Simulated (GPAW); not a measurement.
# BN in line between two Cu chains: relaxation, then transmission at several levels

How well does BN in line between two Cu chains conduct once its atoms have relaxed, and how much do cheaper levels lose?

Calculated with GPAW 26.7.0; GPAW LCAO, PAW setups; relaxation of the junction within the symmetry of its start, lead ends held, in the first sound run; inputs show where later runs differ.

## Step 1: Set-up

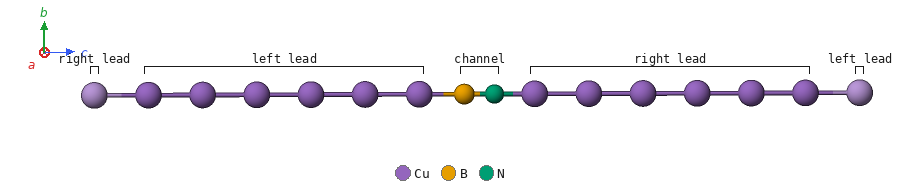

Start, viewed from the side, with the c axis across the page; copper purple, boron orange, nitrogen teal. Some periodic images of atoms are drawn too.

The cell holds 14 atoms: 12 Cu, 1 B and 1 N. Cell: a = 9.000 Å, b = 9.000 Å, c = 30.200 Å, α = 90.0°, β = 90.0°, γ = 90.0°. Regions: left lead, 6 atoms (6 Cu); channel, 2 atoms (1 B and 1 N); right lead, 6 atoms (6 Cu). Vacuum lies along a and b. The structure is stacked along c, and the current runs across the ab planes.

## Step 2: Relaxing the atoms

Transmission follows bond lengths closely, so the atoms between the held lead ends are relaxed first, within whatever symmetry the start has.

run.py

```python
import json
from ase import Atoms
from ase.constraints import FixAtoms
from ase.optimize import BFGS
from gpaw import GPAW, FermiDirac

device = Atoms(
    ['Cu', 'Cu', 'Cu', 'Cu', 'Cu', 'Cu', 'B', 'N', 'Cu', 'Cu', 'Cu', 'Cu', 'Cu', 'Cu'],
    positions=[
        [4.50000, 4.50000, 1.15000],
        [4.50000, 4.50000, 3.45000],
        [4.50000, 4.50000, 5.75000],
        [4.50000, 4.50000, 8.05000],
        [4.50000, 4.50000, 10.35000],
        [4.50000, 4.50000, 12.65000],
        [4.50000, 4.50000, 14.56240],
        [4.50000, 4.50000, 15.84240],
        [4.50000, 4.50000, 17.54980],
        [4.50000, 4.50000, 19.84980],
        [4.50000, 4.50000, 22.14980],
        [4.50000, 4.50000, 24.44980],
        [4.50000, 4.50000, 26.74980],
        [4.50000, 4.50000, 29.04980]],
    cell=[[9.0, 0.0, 0.0], [0.0, 9.0, 0.0], [0.0, 0.0, 30.1998]],
    pbc=True)

device.set_constraint(FixAtoms([0, 1, 2, 3, 4, 9, 10, 11, 12, 13]))
device.calc = GPAW(mode='lcao', basis='dzp', xc='PBE', h=0.18,
                   kpts={'size': (1, 1, 3), 'gamma': True},
                   symmetry={'tolerance': 1e-3, 'extra_ids': [1, 1, 1, 1, 1, 0, 0, 0, 0, 1, 1, 1, 1, 1]},
                   occupations=FermiDirac(0.1), maxiter=250,
                   mixer=dict(beta=0.1, nmaxold=8, weight=100.0),
                   convergence=dict(density=0.0001), txt='relax.txt')
path = []
opt = BFGS(device, maxstep=0.15)
opt.attach(lambda: path.append((device.get_potential_energy(), device.positions.tolist(), device.get_forces().tolist())))
relaxed = bool(opt.run(fmax=0.05, steps=50))
json.dump(dict(relaxed=relaxed, path=path, positions=device.positions.tolist(), moments=device.get_magnetic_moments().tolist(),
               forces=device.get_forces(apply_constraint=False).tolist()), open('result.json', 'w'))
```

Started as:

```
$ OMP_NUM_THREADS=1 OPENBLAS_NUM_THREADS=1 python run.py
```

The program printed:

```text
Step          Energy          fmax
BFGS:    0      -27.320327        1.846727
BFGS:    1      -27.380961        0.794638
BFGS:    2      -27.393369        0.321013
BFGS:    3      -27.393608        0.305328
BFGS:    4      -27.394170        0.057050
BFGS:    5      -27.394226        0.046878
```

The job ended after 3.4 min (1 thread of Arm Neoverse V1, shared host; peak memory 1.2 GiB).

The steps of the relaxation:

| step | energy less that of the first step (eV) | largest force (eV/Å) |
| --- | --- | --- |
| 1 | 0.0000 | 1.8467 |
| 2 | -0.0606 | 0.7946 |
| 3 | -0.0734 | 0.3210 |
| 4 | -0.0734 | 0.3053 |
| 5 | -0.0739 | 0.0570 |
| 6 | -0.0741 | 0.0469 |

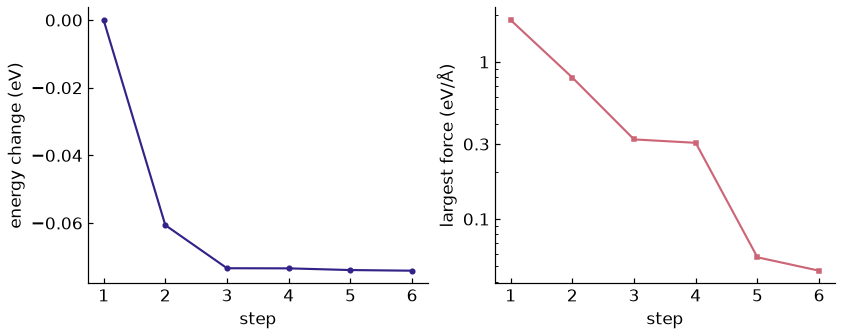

Energy and largest force along the relaxation.

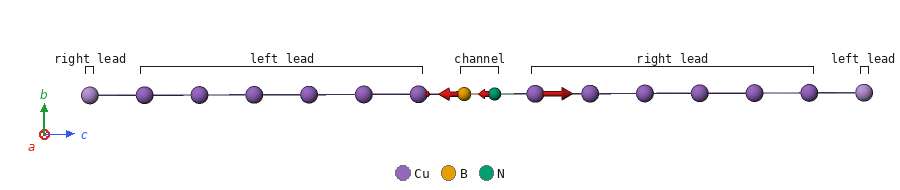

Displacements in the relaxation, exaggerated; the longest in the cell stands for 0.05 Å. Some periodic images of atoms are drawn too.

The atoms that moved most (Å):

| atom | dx | dy | dz | length |
| --- | --- | --- | --- | --- |
| Cu9 | 0.000 | 0.000 | 0.049 | 0.049 |
| B7 | 0.000 | 0.000 | -0.033 | 0.033 |
| N8 | 0.000 | 0.000 | -0.018 | 0.018 |
| Cu6 | 0.000 | 0.000 | 0.008 | 0.008 |

Final coordinates:

```cif
data_structure
_symmetry_space_group_name_H-M 'P 1'
_symmetry_Int_Tables_number 1
_cell_length_a 9.0000
_cell_length_b 9.0000
_cell_length_c 30.1998
_cell_angle_alpha 90.000
_cell_angle_beta 90.000
_cell_angle_gamma 90.000
_cell_volume 2446.18
loop_
_atom_site_label
_atom_site_type_symbol
_atom_site_fract_x
_atom_site_fract_y
_atom_site_fract_z
_atom_site_occupancy
Cu1 Cu 0.50000 0.50000 0.03808 1
Cu2 Cu 0.50000 0.50000 0.11424 1
Cu3 Cu 0.50000 0.50000 0.19040 1
Cu4 Cu 0.50000 0.50000 0.26656 1
Cu5 Cu 0.50000 0.50000 0.34272 1
Cu6 Cu 0.50000 0.50000 0.41913 1
B7 B 0.50000 0.50000 0.48112 1
N8 N 0.50000 0.50000 0.52398 1
Cu9 Cu 0.50000 0.50000 0.58273 1
Cu10 Cu 0.50000 0.50000 0.65728 1
Cu11 Cu 0.50000 0.50000 0.73344 1
Cu12 Cu 0.50000 0.50000 0.80960 1
Cu13 Cu 0.50000 0.50000 0.88576 1
Cu14 Cu 0.50000 0.50000 0.96192 1
```

The relaxation lowered the energy of the cell by 0.0741 eV (energies extrapolated to zero smearing; the optimiser's log prints free energies). The largest force left on a free atom is 0.047 eV/Å.

## Step 3: GPAW, dzp

The script solves lead and junction separately, takes H and S in the orbital basis, and joins semi-infinite leads through their self-energies; the dzp basis is the working standard.

This step: GPAW LCAO, PAW setups; Landauer transmission from Green's functions with principal layers (ASE), zero bias (GPAW 26.7.0).

run.py

```python
import json
import numpy as np
from ase import Atoms
from ase.transport.calculators import TransportCalculator
from gpaw import GPAW, FermiDirac
from gpaw.lcao.tools import get_lcao_hamiltonian
from scipy.linalg import eigh

# The junction with lead layers at both ends, along the third cell vector
device = Atoms(
    ['Cu', 'Cu', 'Cu', 'Cu', 'Cu', 'Cu', 'B', 'N', 'Cu', 'Cu', 'Cu', 'Cu', 'Cu', 'Cu'],
    positions=[
        [4.50000, 4.50000, 1.15000],
        [4.50000, 4.50000, 3.45000],
        [4.50000, 4.50000, 5.75000],
        [4.50000, 4.50000, 8.05000],
        [4.50000, 4.50000, 10.35000],
        [4.50000, 4.50000, 12.65775],
        [4.50000, 4.50000, 14.52978],
        [4.50000, 4.50000, 15.82403],
        [4.50000, 4.50000, 17.59832],
        [4.50000, 4.50000, 19.84980],
        [4.50000, 4.50000, 22.14980],
        [4.50000, 4.50000, 24.44980],
        [4.50000, 4.50000, 26.74980],
        [4.50000, 4.50000, 29.04980]],
    cell=[[9.0, 0.0, 0.0], [0.0, 9.0, 0.0], [0.0, 0.0, 30.1998]],
    pbc=True)

# One principal layer of the lead: the first 3 atoms of the device
lead = Atoms(
    ['Cu', 'Cu', 'Cu'],
    positions=[
        [4.50000, 4.50000, 1.15000],
        [4.50000, 4.50000, 3.45000],
        [4.50000, 4.50000, 5.75000]],
    cell=[[9.0, 0.0, 0.0], [0.0, 9.0, 0.0], [0.0, 0.0, 6.9]],
    pbc=True)

settings = dict(mode='lcao', basis='dzp', xc='PBE', h=0.18,
                occupations=FermiDirac(0.1), maxiter=250,
                mixer=dict(beta=0.1, nmaxold=8, weight=100.0),
                convergence=dict(density=0.0001))
energies = np.arange(-2, 2 + 1e-9, 0.025)
eta = 0.0001
n1, n2 = 1, 1
# k and -k transmit alike, so half of the mesh across the current serves
mesh = [(i, j) for i in range(n1) for j in range(n2) if (i, j) <= (-i % n1, -j % n2)]
weights = np.array([1 if (i, j) == (-i % n1, -j % n2) else 2 for i, j in mesh]) / (n1 * n2)


def ground_state(atoms, size, txt):
    atoms.calc = GPAW(kpts={'size': size, 'gamma': True}, symmetry={'tolerance': 1e-3}, txt=txt, **settings)
    atoms.get_potential_energy()
    return atoms.calc.get_fermi_level()


def blocks(atoms, fermi, points, nz, cells):
    """H - E_F S and S between cell 0 and the cells above it, at each point across the current."""
    kz = np.arange(nz) / nz
    calc = atoms.calc.fixed_density(kpts=[(*k, z) for k in points for z in kz], symmetry='off', txt=None)
    H, S = get_lcao_hamiltonian(calc)
    H = (H - fermi * S).reshape(len(H), len(points), nz, *S.shape[1:])
    S = S.reshape(H.shape[1:])
    phases = [np.exp(-2j * np.pi * kz * R) / nz for R in cells]
    return [(np.einsum('skzij,z->ksij', H, p), np.einsum('kzij,z->kij', S, p)) for p in phases]


def pair(a, b):
    return np.block([[a, b], [b.T.conj(), a]])


def count_channels(h, s, cells, nk=240):
    """Half the number of times that the lead's bands cross each energy, unfolded to its shortest repeat."""
    b = len(h) // cells
    bands = []
    for k in (np.arange(nk + 1) + 0.5) / nk:
        hk, sk = h[:b, :b].copy(), s[:b, :b].copy()
        for R in range(1, cells):
            phase, block = np.exp(2j * np.pi * k * R), slice(R * b, (R + 1) * b)
            hk += h[:b, block] * phase + (h[:b, block] * phase).T.conj()
            sk += s[:b, block] * phase + (s[:b, block] * phase).T.conj()
        w, u = eigh(sk)
        x = u[:, w > 1e-5] / w[w > 1e-5]**0.5  # drop near-dependent combinations
        bands.append(np.r_[eigh(x.T.conj() @ hk @ x, eigvals_only=True), [1e9] * (w <= 1e-5).sum()])
    below = np.array(bands)[:, :, None] < energies
    return (below[1:] != below[:-1]).sum((0, 1)) / 2


fermi_lead = ground_state(lead, (1, 1, 16), 'lead.txt')
fermi_device = ground_state(device, (1, 1, 3), 'device.txt')
T, channels, eigen, tail, misfit, shifts = [], [], [], 0.0, 0.0, []
for first in range(0, len(mesh), 566):
    points = [(i / n1, j / n2) for i, j in mesh[first:first + 566]]
    (H0k, S0k), (H1k, S1k), (H2k, _) = blocks(lead, fermi_lead, points, 5, range(3))
    [(Hk, Sk)] = blocks(device, fermi_device, points, 2, [0])
    tail = max(tail, abs(H2k).max())
    for H0, S0, H1, S1, H, S in zip(H0k, S0k, H1k, S1k, Hk, Sk):
        n = len(S0)
        # Shift the lead onto the potential of the device's first layer
        shift = ((H[:, 0, 0] - H0[:, 0, 0]) / S0[0, 0]).real.mean()
        shifts.append(shift)
        misfit = max(misfit, abs(H[:, :n, :n] - H0 - shift * S0).max())
        Tk, Ck, Ek = [], [], []
        for s in range(len(H)):
            t = s % len(H0)  # a lead without moments serves both spins
            h1, s1 = pair(H0[t] + shift * S0, H1[t] + shift * S1), pair(S0, S1)
            leads = dict(h1=h1, s1=s1, energies=energies, eta=eta, eta1=eta, eta2=eta)
            calc = TransportCalculator(h=H[s], s=S, eigenchannels=3, **leads)
            Tk.append(calc.get_transmission())
            Ek.append(np.sort(calc.eigenchannels_ne, axis=0)[::-1])
            Ck.append(count_channels(h1, s1, 6))
        T.append(Tk)
        channels.append(Ck)
        eigen.append(Ek)
T, channels = np.array(T), np.array(channels)
mean, open_channels = np.einsum('kse,k->se', T, weights), np.einsum('kse,k->se', channels, weights)

print(f'basis functions: device {len(S)}, principal layer {n}')
print(f'Fermi level: lead {fermi_lead:.4f} eV, device {fermi_device:.4f} eV; lead shifted by {np.mean(shifts):.4f} eV')
print(f'largest coupling past the next layer {tail:.2e} eV, largest misfit of the first layer {misfit:.3f} eV')
print('  E-E_F (eV)   ' + 'T (one spin)  channels')
for e, t, c in zip(energies, mean.T, open_channels.T):
    print(f'{e:10.3f}  ', *[f'{x:11.4e}' for x in t], *[f'{x:9.4f}' for x in c])

kT = 8.617333e-5 * 300
fine = np.linspace(energies[0], energies[-1], 4001)
both = np.exp(np.interp(fine, energies, np.log(np.maximum(mean.sum(0) * 2 / len(mean), 1e-30))))
fermi = lambda mu: 1 / (1 + np.exp(np.clip((fine - mu) / kT, -200, 200)))
slope = fermi(0) * (1 - fermi(0)) / kT
G = np.trapezoid(both * slope, fine) / 2
seebeck = -np.trapezoid(both * slope * fine, fine) / (2 * G * 300) * 1e6
print(f'conductance at 300 K: {G:.5g} G0 a cell; thermopower {seebeck:.4g} uV/K')
bias = [0.1, 0.2, 0.5, 1.0, 1.5, 2.0]
current = [38.74 * np.trapezoid(both * (fermi(V / 2) - fermi(-V / 2)), fine) for V in bias]
for V, I in zip(bias, current):
    print(f'current from the zero-bias T(E) at {V} V: {I:.5g} uA')
zero = abs(energies).argmin()
json.dump(dict(energies=energies.tolist(), T=mean.tolist(), channels=open_channels.tolist(), G=G, seebeck=seebeck,
               bias=bias, current=current, tail=tail, misfit=misfit, shift=np.mean(shifts), n_device=len(S), n_lead=n,
               fermi=[fermi_lead, fermi_device], energy=device.get_potential_energy(),
               moments=device.get_magnetic_moments().tolist(), mesh=mesh, weights=weights.tolist(),
               T_k=T[:, :, zero].tolist(), eigen=np.array(eigen[0]).tolist()), open('result.json', 'w'))
```

The program printed:

```text
basis functions: device 206, principal layer 45
Fermi level: lead -3.6823 eV, device -3.9260 eV; lead shifted by -0.0001 eV
largest coupling past the next layer 4.59e-05 eV, largest misfit of the first layer 0.039 eV
  E-E_F (eV)   T (one spin)  [channel counts left out]
    -2.000    1.0445e-01
    -1.975    1.0407e-01
    -1.950    1.0380e-01
    -1.925    1.0364e-01
    -1.900    1.0360e-01
    -1.875    1.0370e-01
    -1.850    1.0393e-01
    -1.825    1.0431e-01
    -1.800    1.0486e-01
    -1.775    1.0558e-01
    -1.750    1.0650e-01
    -1.725    5.1604e-01
    -1.700    8.0892e-01
    -1.675    8.9641e-01
    -1.650    9.4960e-01
    -1.625    9.9615e-01
[...]
1.825    4.7989e-02
     1.850    4.7905e-02
     1.875    4.7822e-02
     1.900    4.7740e-02
     1.925    4.7658e-02
     1.950    4.7576e-02
     1.975    4.7494e-02
     2.000    4.7411e-02
conductance at 300 K: 0.19544 G0 a cell; thermopower 27.95 uV/K
current from the zero-bias T(E) at 0.1 V: 1.5393 uA
current from the zero-bias T(E) at 0.2 V: 3.3139 uA
current from the zero-bias T(E) at 0.5 V: 15.716 uA
current from the zero-bias T(E) at 1.0 V: 42.263 uA
current from the zero-bias T(E) at 1.5 V: 67.849 uA
current from the zero-bias T(E) at 2.0 V: 96.824 uA
```

Elapsed: 96 s, on 1 thread; peak memory 1.4 GiB.

Numbers from this step:

- conductance: 0.1954 G₀
- largest coupling past the next principal layer: 4.59e-5 eV
- largest misfit of the first principal layer: 0.03906 eV
- shift that aligns the lead: -5.29e-5 eV
- basis functions of the junction: 206
- basis functions of a principal layer: 45
- transmission at the Fermi level (one spin): 0.1898

One spin. The transmission, zone mean by energy, zero at the Fermi level:

| energy (eV) | transmission, zone mean |
| --- | --- |
| -2.000 | 0.104 |
| -1.800 | 0.105 |
| -1.600 | 1.04 |
| -1.400 | 1.12 |
| -1.200 | 1.16 |
| -1.000 | 1.29 |
| -0.825 | 1.52 |
| -0.800 | 1.51 |
| -0.600 | 1.17 |
| -0.400 | 1.24 |
| -0.250 | 1.41 |
| -0.200 | 1.31 |
| 0.000 | 0.190 |
| 0.200 | 0.124 |
| 0.400 | 0.0917 |
| 0.600 | 0.0736 |
| 0.800 | 0.0628 |
| 1.000 | 0.0563 |
| 1.200 | 0.0524 |
| 1.400 | 0.0502 |
| 1.600 | 0.0489 |
| 1.800 | 0.0481 |
| 2.000 | 0.0474 |

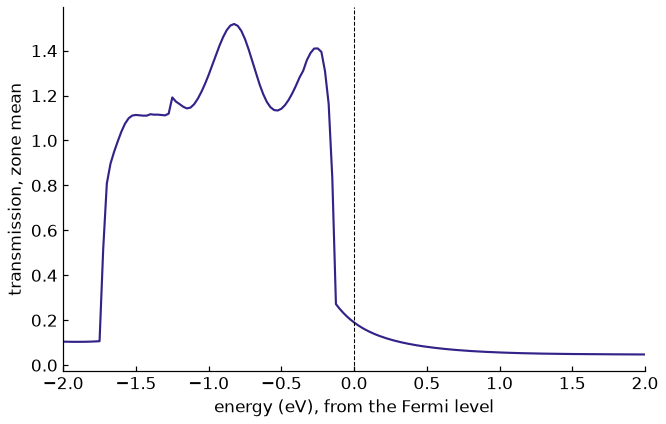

Transmission, zone mean against energy.

Not self-consistent under bias; the bias window is split evenly. Table of current through one cell, from the zero-bias transmission by bias:

| bias (V) | current through one cell, from the zero-bias transmission (μA) |
| --- | --- |
| 0.100 | 1.54 |
| 0.200 | 3.31 |
| 0.500 | 15.7 |
| 1.000 | 42.3 |
| 1.500 | 67.8 |
| 2.000 | 96.8 |

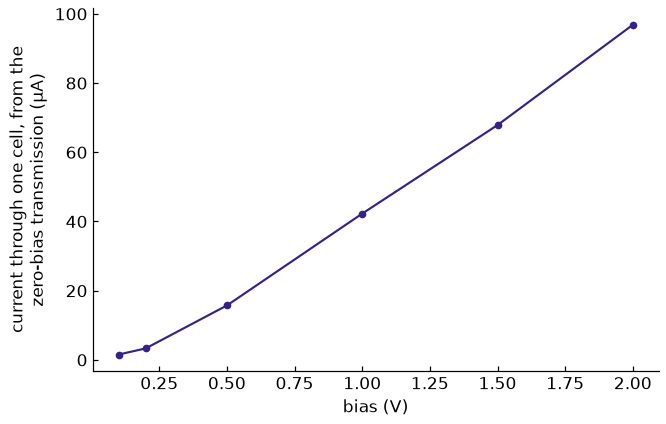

Current through one cell, from the zero-bias transmission, plotted against bias.

The transmission of the three most open eigenchannels by energy, zero at the Fermi level:

| energy (eV) | channel 1 | channel 2 | channel 3 |
| --- | --- | --- | --- |
| -2.000 | 0.104 | 0 | 0 |
| -1.800 | 0.105 | 7.2e-11 | 7.2e-11 |
| -1.600 | 0.461 | 0.461 | 0.117 |
| -1.400 | 0.479 | 0.479 | 0.159 |
| -1.200 | 0.388 | 0.388 | 0.385 |
| -1.000 | 0.470 | 0.411 | 0.411 |
| -0.800 | 0.513 | 0.513 | 0.484 |
| -0.600 | 0.398 | 0.387 | 0.387 |
| -0.400 | 0.464 | 0.390 | 0.390 |
| -0.200 | 0.478 | 0.478 | 0.351 |
| 0.000 | 0.190 | 0 | 0 |
| 0.200 | 0.124 | 0 | 0 |
| 0.400 | 0.0917 | 0 | 0 |
| 0.600 | 0.0736 | 0 | 0 |
| 0.800 | 0.0628 | 0 | 0 |
| 1.000 | 0.0563 | 0 | 0 |
| 1.200 | 0.0524 | 0 | 0 |
| 1.400 | 0.0502 | 0 | 0 |
| 1.600 | 0.0489 | 0 | 0 |
| 1.800 | 0.0481 | 0 | 0 |
| 2.000 | 0.0474 | 0 | 0 |

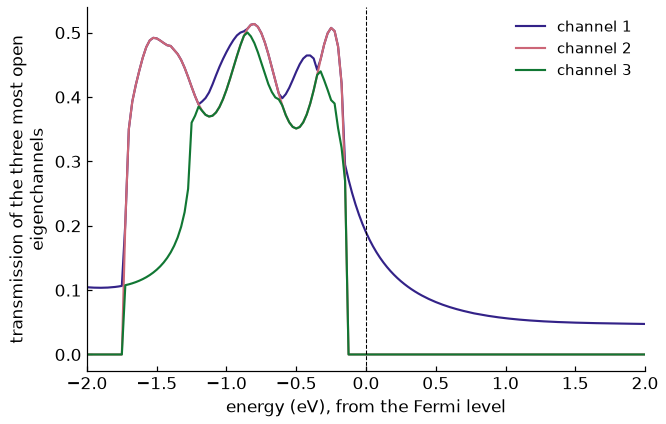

Transmission of the three most open eigenchannels, plotted against energy.

Couplings past the next layer reach 4.6e-5 eV, small enough to drop; the matrix elements of the cell's first layer differ from the bulk lead's by up to 0.039 eV. That layer keeps its own values in the calculation, and only beyond it is the lead taken as perfect. The Fermi levels of lead and junction count from different zeros of potential, one for each periodic cell; with both set to zero, the small remaining shift is what aligns them. By hand: G = 0.1954 × 77.48 μS = 15.1 μS, a resistance of 66.0 kΩ; at 0.1 V a linear junction would pass 1.51 μA, and the integral over the bias window gives 1.54 μA.

[end of part 1 of 3]

[Logs are printed without paths, hosts, clocks, repeated set-up lines and the standing remarks that a program may print on its own settings, such as how far it seeks lower states.]

[Hosts, paths, dates, database ids (printed as entryN), source tags and the programs' standing remarks are cut or masked in the printed files.]
